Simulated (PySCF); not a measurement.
C4H2O4Ru (trans-RuH2(CO)4)

The calculation's input:

```
{"job": {"kind": "uv", "xc": "CAM-B3LYP", "basis": "def2-SVPD", "ip": true, "nstates": 10}, "charge": 0, "multiplicity": 1}
Ru     0.008512    -0.007022     0.002925
H      0.028607    -0.004937     1.669475
H     -0.011711    -0.007618    -1.663520
C      1.942672    -0.020021    -0.036262
O      3.079534    -0.028944    -0.064332
C     -1.926410     0.003555     0.009243
O     -3.063532     0.008104     0.007242
C      0.021117     1.927589     0.016322
O      0.029984     3.064734     0.028130
C     -0.002439    -1.941947     0.022208
O     -0.008294    -3.078993     0.039460
```

Run with:

```sh
OMP_NUM_THREADS=1 python probes_run.py task.json out
```

Geometry: PBE0-D3(BJ)/def2-SVP; core potentials replace the inner electrons of Ru.

Theory: CAM-B3LYP/def2-SVPD, SCF density, gas phase, scalar-relativistic core potentials on the heavy atoms (PySCF).

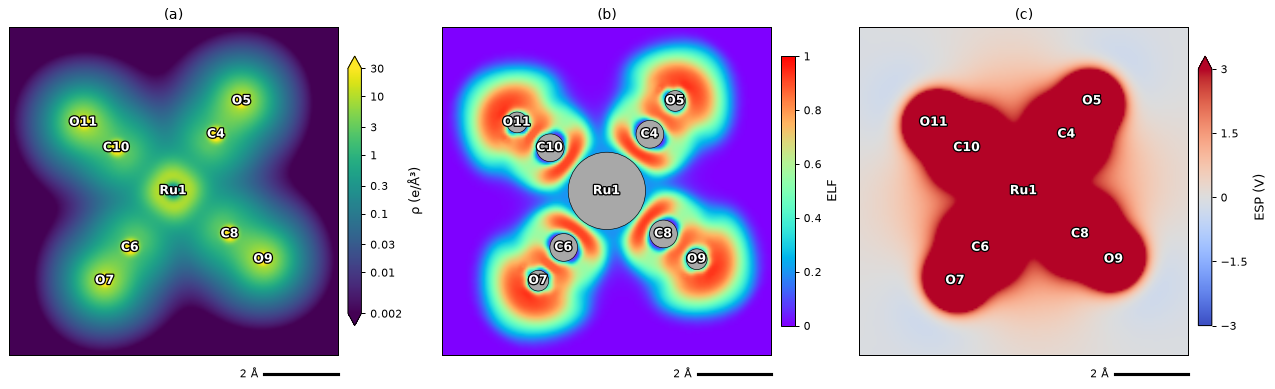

Figure 1. (a) electron density; (b) electron localisation function; (c) molecular electrostatic potential on the plane of atoms C6, Ru1 and C8. Grey discs cover the atomic cores in the ELF map.

Q: What does the map show?

A: Atoms in the plane: Ru, C and O.
C–O (1.14 Å): ρ is about 4 e/Å³ halfway; the ELF peaks at about 0.85 between the atoms; a multiple bond.
C–Ru (1.93 Å): the density is about 0.94 e/Å³ at the midpoint; the ELF peaks at about 0.90 in the valence shell of C, 0.6 Å from its nucleus, and is about 0.20 at the midpoint.
The ELF also peaks beside O7, O9, O11 and O5, away from the bonds: lone-pair regions.
In this plane, outside the dense part of the molecule, the potential is most negative (−0.3 V) near O5, O7, O9 and O11.

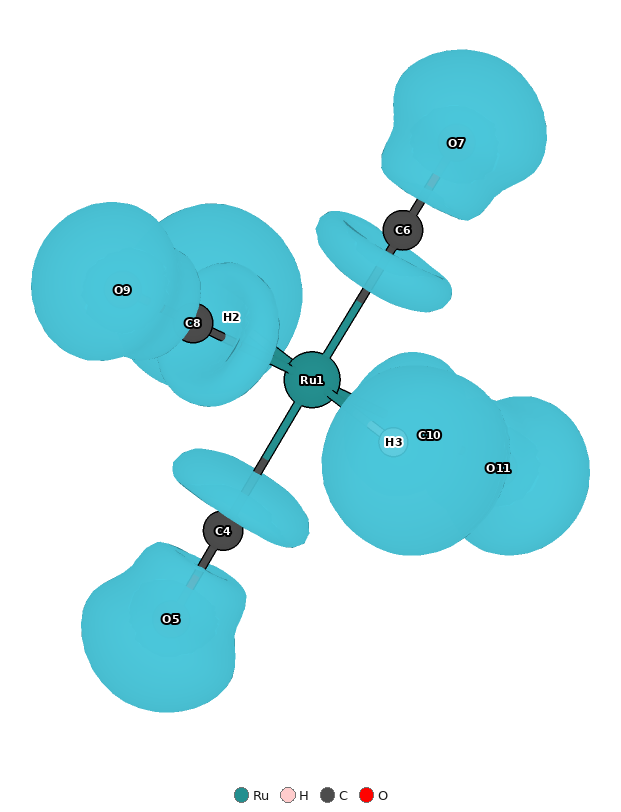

Figure 2. Isosurface of the ELF at 0.75 (cyan), seen at a tilt. Core shells and regions of very low density are left out.

Q: Describe the localisation domains.

A: The ELF exceeds this value in two regions around hydrogen nuclei, four lobes of the valence shell of C pointing towards Ru (polar bonds) and four regions on O in which the atom's valence shell and bonds are merged.

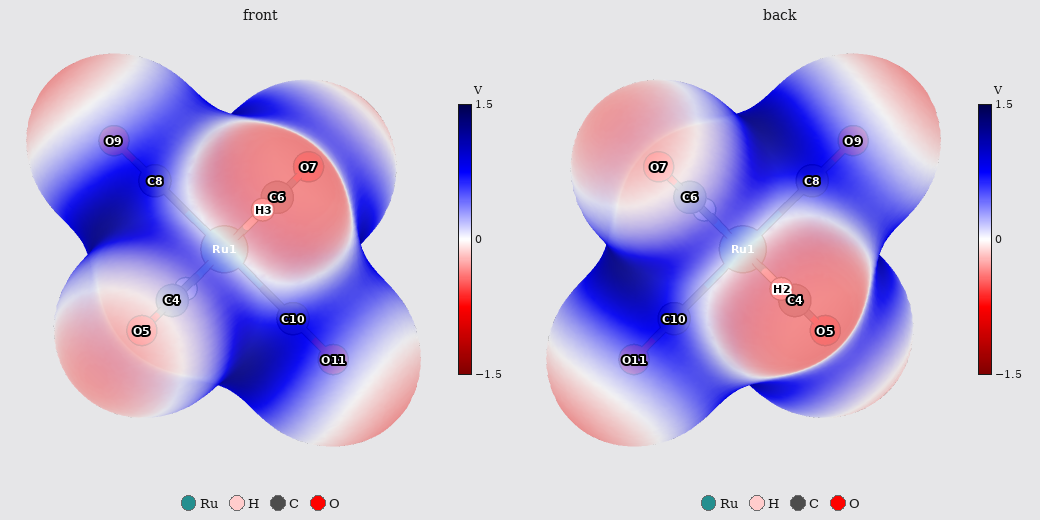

Figure 3. The electrostatic potential painted on the density surface at 0.001 e/bohr³, seen from the front and from behind; red is negative and blue positive.

Q: Where is the surface potential most negative and most positive?

A: The most negative region (about −0.4 V, or −9 kcal/mol for a unit charge) lies over H2 and H3, the most positive (about +1.2 V, or +28 kcal/mol for a unit charge) over C4, C6, C8 and C10.

The TDDFT CAM-B3LYP/def2-SVPD run behind this (11 atoms in its input) took 13 min (wall time) on one thread of Intel Xeon at 2.5 GHz, with a peak memory of 1.4 GiB. The host was shared with other jobs, which can slow a run.
